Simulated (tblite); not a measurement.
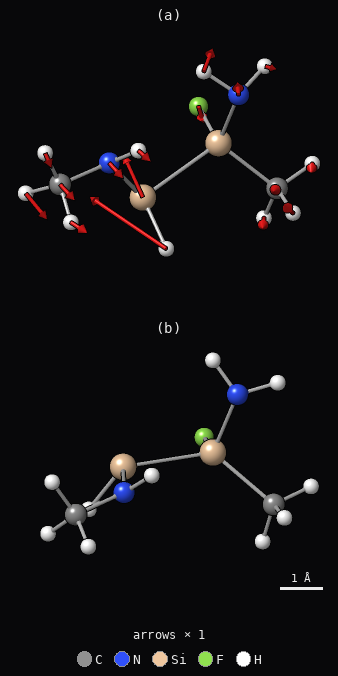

The structure of C2H10FN2Si2 (multiplicity 2) before (top) and after (bottom) a relaxation, at one scale. The red arrows give the displacements, at their true length.

The picture is a ball-and-stick view, seen from a free direction.

The calculation used GFN2-xTB geometry optimisation, gas phase (tblite). 

**What changed between the two?**

An H atom moves most after the best rigid fit: 2.70 Å. By element the largest moves are H 2.70 Å, Si 1.16 Å, F 0.58 Å, C 0.57 Å, N 0.56 Å. Near-neighbour distances that change, for instance: Si–Si 2.363 → 2.270 Å, C–Si 1.838 → 1.907 Å, F–Si 1.608 → 1.641 Å, H–N 1.028 → 1.006 Å. Bond angles that change, for instance: Si–Si–C 110.8° → 128.5°, Si–N–H 107.3° → 119.4°, Si–N–H 108.3° → 119.5°. Among other motions, groups turn about Si–Si by about 95°. The energy falls by 12.5 kcal/mol in 185 geometry steps.

Cost: the GFN2-xTB geometry optimisation behind this (17 atoms in its input) took 1.1 s (wall time) on one thread of Arm Neoverse V2, with a peak memory of 0.18 GiB. The host was shared with other jobs, which can slow a run.
